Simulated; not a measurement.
Single-point calculation of RaS

System: RaS (slab, 6 atoms in the cell).
Method: DFT PBE, scalar-relativistic, plane waves, PAW.

It belongs to a series of runs on one base structure; here: ramp position: 0.643.

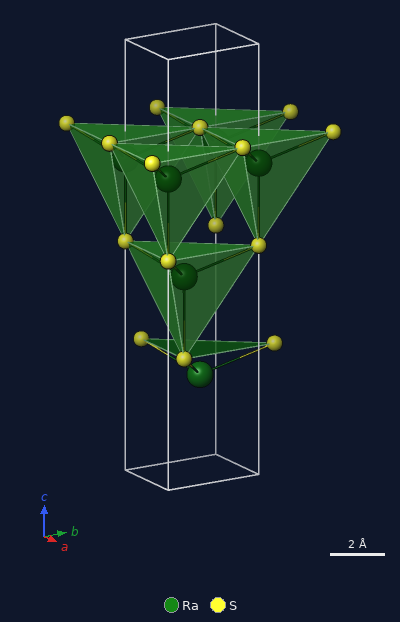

The input geometry (polyhedral view of the cell of the calculation, with the vacuum cut short, seen slightly off an axis; polyhedra are completed across the faces of the cell).

**The input**
```yaml
crystal:
  lattice:
    - [5.1204922448, 0.0, 0.0]
    - [-2.5602461224, 4.4344763639, 0.0]
    - [0.0, 0.0, 24.4069449237]
  atoms:
    - { symbol: Ra, position: [0.3333333333, 0.6666666667, 0.307289586] }
    - { symbol: S, position: [0.6666666667, 0.3333333333, 0.3501141224] }
    - { symbol: Ra, position: [0.6666666667, 0.3333333333, 0.4785877318] }
    - { symbol: S, position: [0.0, 0.0, 0.5214122682] }
    - { symbol: Ra, position: [0.0, 0.0, 0.6498858776] }
    - { symbol: S, position: [0.3333333333, 0.6666666667, 0.692710414] }
basis:
  ecutwfc: 600
  ecutrho_ratio: 5
kpoints:
  mp_grid: { grid: [6, 6, 1] }
hamiltonian:
  xc: pbe
scf:
  occupations: { method: gaussian, width: 0.05 }
  max_iter: 96
output:
  forces: true
  stress: true
  eigenvalues: true
efield:
  axis: 3
  dipole_correction: true
  ramp_width: 0.04
  ramp_position: 0.643
```

Hardware: 2 threads of Arm Neoverse V1, 24 GiB of memory available, shared host.

Launch command:
```bash
dft run input.yaml --threads 2 --pin off --max-ram 5632MiB --backend cpu --events-out ev --progress --plain --runs-dir out
```

**The program's output**
```
Engine: dft, aarch64-unknown-linux-gnu
Pseudopotentials: kind: paw
Pseudopotential: Ra, paw, valence charge 20, recommended cutoff 540 eV (normal), Ra.paw
Pseudopotential: S, paw, valence charge 6, recommended cutoff 420 eV (normal), S.paw
Functional definition: PBE
  parameter kappa = 0.804
  parameter beta = 0.06672455060314922
  exchange = pbe_x(kappa = kappa, mu = beta*pi^2/3)
  correlation = pbe_c(beta = beta)
Crystal: 6 atoms, lattice volume = 554.201 Å³
Basis set: ecut = 600 eV, 18415 PW (Γ), exchange–correlation on 96×96×450 points (8 copies of the dense FFT grid, shifted against one another)
Bands: 47, of which v1, the nominal top of the filled ones, is band 39 counted from 1 (38 counted from 0)
Symmetry: 6 space group operations
Space group: P3m1 (ITA 156), of the structure as read, at distance tolerance 8.2e-5 Å
k-points: 7 of 36 (time reversal used)
Non-local potential: Ra, projectors of the file, l = 0: 3, l = 1: 3, l = 2: 3, l = 3: 3
Non-local potential: S, projectors of the file, l = 0: 2, l = 1: 2, l = 2: 2
PAW form: soft (Blöchl's): semilocal exchange-correlation on the pseudo side does not see the compensation charge
PAW one-centre angular grid: Ra, 590 points (default); XC on 64 Gauss nodes
PAW one-centre angular grid: S, 110 points (default); XC on 64 Gauss nodes
Initial density: superposition of atomic densities (neutral atoms: chi_scale 0, normalization atom)
Initial wavefunctions: pseudopotential atomic-orbital guess
Functional: x = pbe(κ = 0.804, μ = 0.2195149727645171), c = pbe(β = 0.06672455060314922)
Error: efield: ion 4 (Ra) at fractional coordinate 0.6499 along the field axis lies inside the sawtooth ramp with 2 of the planes that the density is read on at each end, [0.6341, 0.6919] — the ramp must sit in vacuum (an ion there feels the fictitious reversed slope); set or move the ramp (efield.ramp_position / ramp_width) or move the geometry
```

**What the run reported**

```tsv
quantity	value
outcome	refused by the program
```

The program refused the input: “efield: ion 4 (Ra) at fractional coordinate 0.6499 along the field axis lies inside the sawtooth ramp with 2 of the planes that the density is read on at each end, [0.6341, 0.6919] — the ramp must sit in vacuum (an ion there feels the fictitious reversed slope) …”

Time and hardware: the PBE single point behind this (6 atoms in its input) lasted 0.46 s of wall time on 2 threads of Arm Neoverse V1. The machine was shared, and the program was a development build.
